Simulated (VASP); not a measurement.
## Geometry relaxation, with input and output: Ta₂Bi₂O (part 1 of 7)

The run: geometry relaxation of Ta₂Bi₂O (P6mm, 5 atoms in the cell). Method and program: Kohn-Sham DFT of a periodic cell, PBE, VASP PAW PBE potentials, recommended, no spin polarisation (VASP 6.6.1).

The structure was built on a prototype by a generator; it need not be a known phase. The run did not end well.

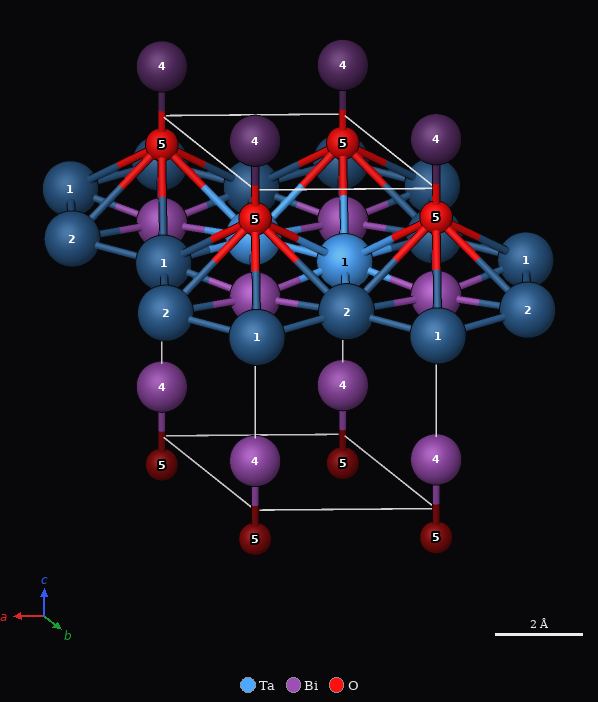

Fig. 1: The structure as given in the input (ball-and-stick view of the cell of the calculation, seen at an oblique angle; neighbours outside the cell are drawn fainter; atoms are numbered from 1 in the order of the input). An atom can appear more than once, as a periodic image.

### INCAR
```
SYSTEM = Ta2Bi2O
ALGO     = Fast           ! electronic algorithm
EDIFF    = 1E-4           ! SCF threshold, eV
EDIFFG   = -0.08          ! ionic threshold
ENCUT    = 520            ! plane-wave cutoff, eV
GGA      = PE             ! functional
IBRION   = 2              ! ionic algorithm
ISIF     = 3              ! what is computed and relaxed
ISMEAR   = 0              ! smearing method
LASPH    = .TRUE.         ! aspherical terms in the spheres
LCHARG   = .FALSE.        ! write CHGCAR
LREAL    = .FALSE.        ! projectors in reciprocal space
LWAVE    = .FALSE.        ! write WAVECAR
NELM     = 60             ! most SCF steps
NSW      = 24             ! ionic steps
PREC     = Normal         ! precision mode
SIGMA    = 0.15           ! smearing width, eV
```

### KPOINTS
```
k-points
0
G
  4 4 2
  0 0 0
```

### POSCAR
```
Ta2Bi2O
1.0
    4.2005278900      0.0000000000      0.0000000000
   -2.1002639500      3.6377638600      0.0000000000
    0.0000000000      0.0000000000      8.4607627500
Ta Bi O
2 2 1
Direct
    0.3333333300      0.6666666700      0.6955562800
    0.6666666700      0.3333333300      0.6955562800
    0.0000000000      0.0000000000      0.6639139700
    0.0000000000      0.0000000000      0.1533976400
    0.0000000000      0.0000000000      0.9099701900
```

Run as:
```bash
cat potpaw_PBE.64/Ta_pv/POTCAR potpaw_PBE.64/Bi_d/POTCAR potpaw_PBE.64/O/POTCAR > POTCAR
mpirun -np 1 vasp_std > vasp.out
```

### OSZICAR
```
N       E                     dE             d eps       ncg     rms          rms(c)
DAV:   1     0.708192956910E+03    0.70819E+03   -0.32074E+04   544   0.193E+03
DAV:   2     0.506492716449E+02   -0.65754E+03   -0.64787E+03   590   0.540E+02
DAV:   3    -0.236689554667E+02   -0.74318E+02   -0.72418E+02   666   0.189E+02
DAV:   4    -0.282950610215E+02   -0.46261E+01   -0.43279E+01   678   0.444E+01
DAV:   5    -0.284996237490E+02   -0.20456E+00   -0.20381E+00   704   0.874E+00    0.316E+01
RMM:   6    -0.245231901498E+02    0.39764E+01   -0.23234E+01   629   0.172E+01    0.195E+01
RMM:   7    -0.226382233999E+02    0.18850E+01   -0.28158E+00   613   0.109E+01    0.114E+01
RMM:   8    -0.234821482514E+02   -0.84392E+00   -0.29519E+00   597   0.775E+00    0.425E+00
RMM:   9    -0.224997378859E+02    0.98241E+00   -0.80994E-01   643   0.456E+00    0.769E-01
RMM:  10    -0.225404700808E+02   -0.40732E-01   -0.40477E-01   692   0.218E+00    0.827E-01
RMM:  11    -0.225170150346E+02    0.23455E-01   -0.43100E-02   671   0.111E+00    0.489E-01
RMM:  12    -0.225230192762E+02   -0.60042E-02   -0.25843E-02   671   0.655E-01    0.493E-01
RMM:  13    -0.225158214233E+02    0.71979E-02   -0.11924E-02   642   0.439E-01    0.181E-01
RMM:  14    -0.225151753150E+02    0.64611E-03   -0.28267E-03   598   0.238E-01    0.104E-01
RMM:  15    -0.225149639911E+02    0.21132E-03   -0.73723E-04   501   0.124E-01    0.374E-02
RMM:  16    -0.225149347633E+02    0.29228E-04   -0.18317E-04   351   0.736E-02
   1 F= -.22514935E+02 E0= -.22478838E+02  d E =-.225149E+02
       N       E                     dE             d eps       ncg     rms          rms(c)
DAV:   1    -0.352428116631E+03   -0.32991E+03   -0.18044E+04   640   0.118E+03    0.887E+01
RMM:   2    -0.115573279397E+03    0.23685E+03   -0.11569E+03   708   0.235E+02    0.507E+01
RMM:   3    -0.190545183830E+02    0.96519E+02   -0.50241E+02   663   0.176E+02    0.232E+01
RMM:   4    -0.211916661944E+02   -0.21371E+01   -0.14007E+02   700   0.897E+01    0.148E+01
RMM:   5    -0.171561500658E+02    0.40355E+01   -0.30694E+01   666   0.333E+01    0.759E+00
RMM:   6    -0.169404643020E+02    0.21569E+00   -0.11603E+01   728   0.205E+01    0.642E+00
RMM:   7    -0.166333247361E+02    0.30714E+00   -0.34731E+00   705   0.109E+01    0.419E+00
RMM:   8    -0.165302511292E+02    0.10307E+00   -0.32357E+00   747   0.100E+01    0.270E+00
RMM:   9    -0.165381969208E+02   -0.79458E-02    0.46460E-01   738   0.517E+00    0.367E+00
RMM:  10    -0.164285499227E+02    0.10965E+00   -0.56159E-01   734   0.337E+00    0.115E+00
RMM:  11    -0.163705606803E+02    0.57989E-01    0.54436E-01   707   0.295E+00    0.147E+00
RMM:  12    -0.163184243387E+02    0.52136E-01    0.23363E-01   796   0.201E+00    0.292E-01
RMM:  13    -0.162553608797E+02    0.63063E-01    0.63342E-01   751   0.165E+00    0.247E-01
RMM:  14    -0.161917335794E+02    0.63627E-01    0.62409E-01   749   0.141E+00    0.101E-01
RMM:  15    -0.161255403448E+02    0.66193E-01    0.65566E-01   627   0.125E+00    0.112E-01
RMM:  16    -0.161058258714E+02    0.19714E-01    0.19000E-01   566   0.115E+00    0.112E-01
RMM:  17    -0.160718055613E+02    0.34020E-01    0.34040E-01   571   0.112E+00    0.173E-01
RMM:  18    -0.160828593321E+02   -0.11054E-01   -0.11634E-01   535   0.105E+00    0.194E-01
RMM:  19    -0.160582244418E+02    0.24635E-01    0.23384E-01   602   0.107E+00    0.209E-01
RMM:  20    -0.160680454368E+02   -0.98210E-02   -0.10520E-01   536   0.102E+00    0.210E-01
RMM:  21    -0.160447071628E+02    0.23338E-01    0.22245E-01   514   0.961E-01    0.230E-01
RMM:  22    -0.160537272433E+02   -0.90201E-02   -0.93243E-02   444   0.934E-01    0.254E-01
RMM:  23    -0.160335281633E+02    0.20199E-01    0.19472E-01   463   0.918E-01    0.276E-01
RMM:  24    -0.160424029974E+02   -0.88748E-02   -0.93994E-02   450   0.901E-01    0.286E-01
RMM:  25    -0.160264069621E+02    0.15996E-01    0.15318E-01   432   0.874E-01    0.302E-01
RMM:  26    -0.160343443769E+02   -0.79374E-02   -0.81800E-02   372   0.861E-01    0.323E-01
RMM:  27    -0.160246943355E+02    0.96500E-02    0.95161E-02   434   0.851E-01    0.359E-01
RMM:  28    -0.160290166952E+02   -0.43224E-02   -0.50489E-02   419   0.843E-01    0.357E-01
RMM:  29    -0.160225404205E+02    0.64763E-02    0.55427E-02   497   0.839E-01    0.351E-01
RMM:  30    -0.160250156466E+02   -0.24752E-02   -0.30268E-02   451   0.817E-01    0.352E-01
RMM:  31    -0.160224970037E+02    0.25186E-02    0.22358E-02   362   0.798E-01    0.370E-01
RMM:  32    -0.160234102345E+02   -0.91323E-03   -0.14248E-02   417   0.796E-01    0.374E-01
RMM:  33    -0.160228678467E+02    0.54239E-03    0.30675E-03   333   0.782E-01    0.391E-01
RMM:  34    -0.160233403217E+02   -0.47247E-03   -0.73804E-03   313   0.773E-01    0.405E-01
RMM:  35    -0.160225174040E+02    0.82292E-03   -0.11354E-03   489   0.787E-01    0.392E-01
RMM:  36    -0.160217027139E+02    0.81469E-03    0.24264E-05   480   0.770E-01    0.377E-01
RMM:  37    -0.160214192607E+02    0.28345E-03   -0.63211E-03   503   0.767E-01    0.355E-01
RMM:  38    -0.160208006027E+02    0.61866E-03   -0.16188E-03   504   0.754E-01    0.334E-01
RMM:  39    -0.160214489351E+02   -0.64833E-03   -0.88507E-03   385   0.734E-01    0.343E-01
RMM:  40    -0.160215217674E+02   -0.72832E-04   -0.21474E-03   371   0.724E-01    0.355E-01
RMM:  41    -0.160218757177E+02   -0.35395E-03   -0.71535E-03   330   0.716E-01    0.358E-01
RMM:  42    -0.160220645298E+02   -0.18881E-03   -0.36512E-03   308   0.708E-01    0.370E-01
RMM:  43    -0.160227496351E+02   -0.68511E-03   -0.79697E-03   314   0.703E-01    0.385E-01
RMM:  44    -0.160229316520E+02   -0.18202E-03   -0.48304E-03   306   0.698E-01    0.391E-01
RMM:  45    -0.160234855738E+02   -0.55392E-03   -0.73480E-03   314   0.693E-01    0.403E-01
RMM:  46    -0.160240643948E+02   -0.57882E-03   -0.74907E-03   296   0.688E-01    0.415E-01
RMM:  47    -0.160243371360E+02   -0.27274E-03   -0.59047E-03   413   0.686E-01    0.422E-01
RMM:  48    -0.160250150198E+02   -0.67788E-03   -0.90844E-03   314   0.678E-01    0.429E-01
RMM:  49    -0.160257539549E+02   -0.73894E-03   -0.69321E-03   304   0.675E-01    0.448E-01
RMM:  50    -0.160265728108E+02   -0.81886E-03   -0.87539E-03   373   0.673E-01    0.461E-01
RMM:  51    -0.160269768848E+02   -0.40407E-03   -0.55474E-03   295   0.663E-01    0.473E-01
RMM:  52    -0.160269579017E+02    0.18983E-04   -0.64869E-03   375   0.665E-01    0.463E-01
RMM:  53    -0.160267452969E+02    0.21260E-03   -0.37817E-03   429   0.663E-01    0.455E-01
RMM:  54    -0.160277982307E+02   -0.10529E-02   -0.16846E-02   492   0.662E-01    0.443E-01
RMM:  55    -0.160269477903E+02    0.85044E-03    0.65343E-03   363   0.635E-01    0.449E-01
RMM:  56    -0.160275869308E+02   -0.63914E-03   -0.90183E-03   362   0.641E-01    0.447E-01
RMM:  57    -0.160263405051E+02    0.12464E-02    0.17015E-03   508   0.666E-01    0.419E-01
RMM:  58    -0.160272211591E+02   -0.88065E-03   -0.11275E-02   446   0.632E-01    0.418E-01
RMM:  59    -0.160272120664E+02    0.90927E-05   -0.22475E-03   419   0.625E-01    0.417E-01
RMM:  60    -0.160277487567E+02   -0.53669E-03   -0.10413E-02   454   0.627E-01
   2 F= -.16027749E+02 E0= -.15919506E+02  d E =0.648719E+01
       N       E                     dE             d eps       ncg     rms          rms(c)
DAV:   1    -0.242802494558E+03   -0.22678E+03   -0.45270E+03   640   0.428E+02    0.101E+02
RMM:   2    -0.316001416260E+02    0.21120E+03   -0.91748E+02   664   0.295E+02    0.266E+01
RMM:   3    -0.311755380056E+02    0.42460E+00   -0.23605E+02   654   0.117E+02    0.171E+01
RMM:   4    -0.265683438312E+02    0.46072E+01   -0.37808E+01   667   0.421E+01    0.126E+01
RMM:   5    -0.272197284082E+02   -0.65138E+00   -0.32827E+01   663   0.313E+01    0.108E+01
RMM:   6    -0.254534119573E+02    0.17663E+01   -0.37344E+00   706   0.162E+01    0.514E+00
RMM:   7    -0.258731843073E+02   -0.41977E+00   -0.25751E+00   723   0.966E+00    0.225E+00
RMM:   8    -0.258184582690E+02    0.54726E-01   -0.15270E+00   707   0.637E+00    0.139E+00
RMM:   9    -0.260373161248E+02   -0.21886E+00   -0.18825E+00   725   0.371E+00    0.801E-01
RMM:  10    -0.261190607196E+02   -0.81745E-01   -0.77969E-01   742   0.240E+00    0.641E-01
RMM:  11    -0.261903500363E+02   -0.71289E-01   -0.71024E-01   736   0.174E+00    0.425E-01
RMM:  12    -0.262077472567E+02   -0.17397E-01   -0.21654E-01   688   0.139E+00    0.170E-01
RMM:  13    -0.262314710226E+02   -0.23724E-01   -0.22781E-01   654   0.109E+00    0.251E-01
RMM:  14    -0.262411010275E+02   -0.96300E-02   -0.71444E-02   569   0.101E+00    0.460E-01
RMM:  15    -0.262506810196E+02   -0.95800E-02   -0.80082E-02   579   0.899E-01    0.590E-01
RMM:  16    -0.262530007515E+02   -0.23197E-02   -0.19639E-02   464   0.818E-01    0.676E-01
RMM:  17    -0.262536487778E+02   -0.64803E-03   -0.85849E-03   525   0.818E-01    0.749E-01
RMM:  18    -0.262452441543E+02    0.84046E-02    0.86535E-03   599   0.825E-01    0.642E-01
RMM:  19    -0.262413068869E+02    0.39373E-02    0.12613E-02   570   0.751E-01    0.606E-01
RMM:  20    -0.262414350219E+02   -0.12814E-03    0.11102E-02   453   0.691E-01    0.660E-01
RMM:  21    -0.262367730337E+02    0.46620E-02    0.20369E-02   535   0.682E-01    0.616E-01
RMM:  22    -0.262363108035E+02    0.46223E-03    0.12015E-02   376   0.643E-01    0.652E-01
RMM:  23    -0.262342405892E+02    0.20702E-02    0.19000E-02   306   0.615E-01    0.660E-01
RMM:  24    -0.262259052171E+02    0.83354E-02   -0.18355E-03   646   0.752E-01    0.443E-01
RMM:  25    -0.262222853102E+02    0.36199E-02   -0.17475E-02   677   0.802E-01    0.155E-01
RMM:  26    -0.262203486607E+02    0.19366E-02    0.18233E-02   548   0.654E-01    0.109E-01
RMM:  27    -0.262192375329E+02    0.11111E-02    0.12496E-02   499   0.604E-01    0.130E-01
RMM:  28    -0.262175898457E+02    0.16477E-02    0.18133E-02   508   0.582E-01    0.160E-01
RMM:  29    -0.262166021924E+02    0.98765E-03    0.10215E-02   405   0.553E-01    0.168E-01
RMM:  30    -0.262149362966E+02    0.16659E-02    0.14535E-02   423   0.545E-01    0.151E-01
RMM:  31    -0.262139199077E+02    0.10164E-02    0.91957E-03   418   0.535E-01    0.143E-01
RMM:  32    -0.262124553416E+02    0.14646E-02    0.10425E-02   528   0.547E-01    0.910E-02
RMM:  33    -0.262116975461E+02    0.75780E-03    0.56476E-03   424   0.524E-01    0.504E-02
RMM:  34    -0.262105817529E+02    0.11158E-02    0.10072E-02   432   0.516E-01    0.268E-02
RMM:  35    -0.262103082046E+02    0.27355E-03    0.27488E-03   575   0.540E-01    0.792E-02
RMM:  36    -0.262090802050E+02    0.12280E-02    0.11191E-02   386   0.494E-01    0.760E-02
RMM:  37    -0.262085050438E+02    0.57516E-03    0.46933E-03   375   0.475E-01    0.695E-02
RMM:  38    -0.262076051435E+02    0.89990E-03    0.82106E-03   335   0.463E-01    0.646E-02
RMM:  39    -0.262070856432E+02    0.51950E-03    0.45445E-03   290   0.455E-01    0.611E-02
RMM:  40    -0.262063328606E+02    0.75278E-03    0.69037E-03   297   0.445E-01    0.561E-02
RMM:  41    -0.262058920795E+02    0.44078E-03    0.37690E-03   285   0.439E-01    0.513E-02
RMM:  42    -0.262053034360E+02    0.58864E-03    0.54704E-03   276   0.434E-01    0.509E-02
RMM:  43    -0.262049337716E+02    0.36966E-03    0.32082E-03   276   0.427E-01    0.494E-02
RMM:  44    -0.262044276326E+02    0.50614E-03    0.45836E-03   258   0.417E-01    0.479E-02
RMM:  45    -0.262040836971E+02    0.34394E-03    0.27900E-03   317   0.412E-01    0.407E-02
RMM:  46    -0.262037077005E+02    0.37600E-03    0.31357E-03   326   0.408E-01    0.324E-02
RMM:  47    -0.262033653917E+02    0.34231E-03    0.29844E-03   358   0.399E-01    0.305E-02
RMM:  48    -0.262030426117E+02    0.32278E-03    0.28722E-03   278   0.390E-01    0.331E-02
RMM:  49    -0.262027637923E+02    0.27882E-03    0.24233E-03   250   0.381E-01    0.356E-02
RMM:  50    -0.262024988664E+02    0.26493E-03    0.23004E-03   289   0.377E-01    0.386E-02
RMM:  51    -0.262022629375E+02    0.23593E-03    0.20341E-03   255   0.370E-01    0.420E-02
RMM:  52    -0.262020332438E+02    0.22969E-03    0.19782E-03   262   0.366E-01    0.459E-02
RMM:  53    -0.262018097086E+02    0.22354E-03    0.18687E-03   251   0.359E-01    0.481E-02
RMM:  54    -0.262016172635E+02    0.19245E-03    0.16053E-03   245   0.355E-01    0.513E-02
RMM:  55    -0.262014391707E+02    0.17809E-03    0.14354E-03   241   0.350E-01    0.537E-02
RMM:  56    -0.262012880671E+02    0.15110E-03    0.13159E-03   242   0.346E-01    0.579E-02
RMM:  57    -0.262012638958E+02    0.24171E-04    0.36700E-04   342   0.347E-01
   3 F= -.26201264E+02 E0= -.26150857E+02  d E =-.368633E+01
       N       E                     dE             d eps       ncg     rms          rms(c)
DAV:   1    -0.285647940922E+02   -0.23635E+01   -0.19825E+01   764   0.980E+00    0.332E+00
RMM:   2    -0.287825417976E+02   -0.21775E+00   -0.40002E+00   637   0.595E+00    0.482E+00
RMM:   3    -0.284548775392E+02    0.32766E+00   -0.93600E-01   615   0.316E+00    0.947E-01
RMM:   4    -0.284675188790E+02   -0.12641E-01   -0.22095E-01   654   0.175E+00    0.630E-01
RMM:   5    -0.284613987940E+02    0.61201E-02   -0.79602E-02   691   0.123E+00    0.218E-01
RMM:   6    -0.284637383207E+02   -0.23395E-02   -0.29017E-02   722   0.572E-01    0.108E-01
RMM:   7    -0.284655252562E+02   -0.17869E-02   -0.17265E-02   636   0.319E-01    0.446E-02
RMM:   8    -0.284670712027E+02   -0.15459E-02   -0.14551E-02   476   0.195E-01    0.216E-02
RMM:   9    -0.284690398405E+02   -0.19686E-02   -0.18966E-02   406   0.151E-01    0.169E-02
RMM:  10    -0.284710959910E+02   -0.20562E-02   -0.19450E-02   369   0.123E-01    0.186E-02
RMM:  11    -0.284737986623E+02   -0.27027E-02   -0.25739E-02   314   0.116E-01    0.395E-02
RMM:  12    -0.284769271604E+02   -0.31285E-02   -0.29728E-02   337   0.118E-01    0.463E-02
RMM:  13    -0.284808454373E+02   -0.39183E-02   -0.37293E-02   270   0.117E-01    0.605E-02
RMM:  14    -0.284856138864E+02   -0.47684E-02   -0.45079E-02   264   0.114E-01    0.783E-02
RMM:  15    -0.284915802130E+02   -0.59663E-02   -0.56310E-02   245   0.110E-01    0.964E-02
RMM:  16    -0.284991777097E+02   -0.75975E-02   -0.71473E-02   265   0.114E-01    0.113E-01
RMM:  17    -0.285074901112E+02   -0.83124E-02   -0.78890E-02   214   0.113E-01    0.130E-01
RMM:  18    -0.285166430240E+02   -0.91529E-02   -0.86947E-02   169   0.111E-01    0.146E-01
RMM:  19    -0.285268179314E+02   -0.10175E-01   -0.96525E-02   178   0.113E-01    0.163E-01
RMM:  20    -0.285383934889E+02   -0.11576E-01   -0.11006E-01   151   0.109E-01    0.174E-01
RMM:  21    -0.285512956630E+02   -0.12902E-01   -0.12225E-01   159   0.110E-01    0.185E-01
RMM:  22    -0.285658031998E+02   -0.14508E-01   -0.13733E-01   176   0.109E-01    0.194E-01
RMM:  23    -0.285809846951E+02   -0.15181E-01   -0.14252E-01   194   0.110E-01    0.208E-01
RMM:  24    -0.285968654213E+02   -0.15881E-01   -0.14901E-01   213   0.111E-01    0.228E-01
RMM:  25    -0.286114590746E+02   -0.14594E-01   -0.13527E-01   236   0.110E-01    0.257E-01
RMM:  26    -0.286257085535E+02   -0.14249E-01   -0.13356E-01   222   0.106E-01    0.292E-01
RMM:  27    -0.286387367790E+02   -0.13028E-01   -0.12097E-01   228   0.106E-01    0.331E-01
RMM:  28    -0.286523145233E+02   -0.13578E-01   -0.12757E-01   215   0.106E-01    0.372E-01
RMM:  29    -0.286654501675E+02   -0.13136E-01   -0.12250E-01   210   0.106E-01    0.412E-01
RMM:  30    -0.286782976428E+02   -0.12847E-01   -0.11942E-01   224   0.107E-01    0.449E-01
RMM:  31    -0.286902014876E+02   -0.11904E-01   -0.11090E-01   237   0.110E-01    0.479E-01
RMM:  32    -0.287001376033E+02   -0.99361E-02   -0.91153E-02   208   0.109E-01    0.504E-01
RMM:  33    -0.287096622336E+02   -0.95246E-02   -0.89815E-02   208   0.991E-02    0.522E-01
RMM:  34    -0.287175248972E+02   -0.78627E-02   -0.71993E-02   199   0.973E-02    0.536E-01
RMM:  35    -0.287260329346E+02   -0.85080E-02   -0.80276E-02   194   0.940E-02    0.546E-01
RMM:  36    -0.287334358247E+02   -0.74029E-02   -0.66964E-02   219   0.935E-02    0.553E-01
RMM:  37    -0.287423923502E+02   -0.89565E-02   -0.82729E-02   188   0.924E-02    0.560E-01
RMM:  38    -0.287547898364E+02   -0.12397E-01   -0.85130E-02   199   0.945E-02    0.556E-01
RMM:  39    -0.288090642370E+02   -0.54274E-01   -0.29671E-01   186   0.126E-01    0.550E-01
RMM:  40    -0.288806876318E+02   -0.71623E-01   -0.54110E-01   220   0.162E-01    0.564E-01
RMM:  41    -0.288911329795E+02   -0.10445E-01   -0.10757E-01   199   0.141E-01    0.567E-01
RMM:  42    -0.288996878447E+02   -0.85549E-02   -0.87159E-02   165   0.100E-01    0.568E-01
RMM:  43    -0.289025122515E+02   -0.28244E-02   -0.28972E-02   162   0.859E-02    0.568E-01
RMM:  44    -0.289049825652E+02   -0.24703E-02   -0.25132E-02   150   0.649E-02    0.569E-01
RMM:  45    -0.289057802006E+02   -0.79764E-03   -0.79064E-03   145   0.568E-02    0.570E-01
RMM:  46    -0.289065268962E+02   -0.74670E-03   -0.74556E-03   148   0.473E-02    0.570E-01
RMM:  47    -0.289067756727E+02   -0.24878E-03   -0.21597E-03   147   0.431E-02    0.570E-01
RMM:  48    -0.289067768750E+02   -0.12023E-05   -0.22115E-03   270   0.443E-02    0.567E-01
RMM:  49    -0.289067789690E+02   -0.20939E-05   -0.49939E-04   167   0.360E-02
   4 F= -.28906779E+02 E0= -.28850167E+02  d E =-.639184E+01
       N       E                     dE             d eps       ncg     rms          rms(c)
DAV:   1    -0.316681712899E+02   -0.27614E+01   -0.67899E+01   702   0.738E+01    0.817E+00
RMM:   2    -0.305512834854E+02    0.11169E+01   -0.83128E+00   593   0.184E+01    0.369E+00
RMM:   3    -0.301716230323E+02    0.37966E+00   -0.16905E+00   632   0.763E+00    0.239E+00
RMM:   4    -0.300453318232E+02    0.12629E+00   -0.96103E-01   728   0.597E+00    0.140E+00
RMM:   5    -0.300303302497E+02    0.15002E-01   -0.21335E-01   708   0.280E+00    0.536E-01
RMM:   6    -0.300347527838E+02   -0.44225E-02   -0.47498E-02   719   0.134E+00    0.217E-01
RMM:   7    -0.300363698998E+02   -0.16171E-02   -0.13678E-02   751   0.650E-01    0.949E-02
```

Cost: the PBE cell relaxation behind this (5 atoms in its input) lasted 12 min of wall time on one MPI rank of Intel Xeon Platinum 8259CL (Skylake/Cascade Lake). The host was shared with other jobs, which can slow a run.
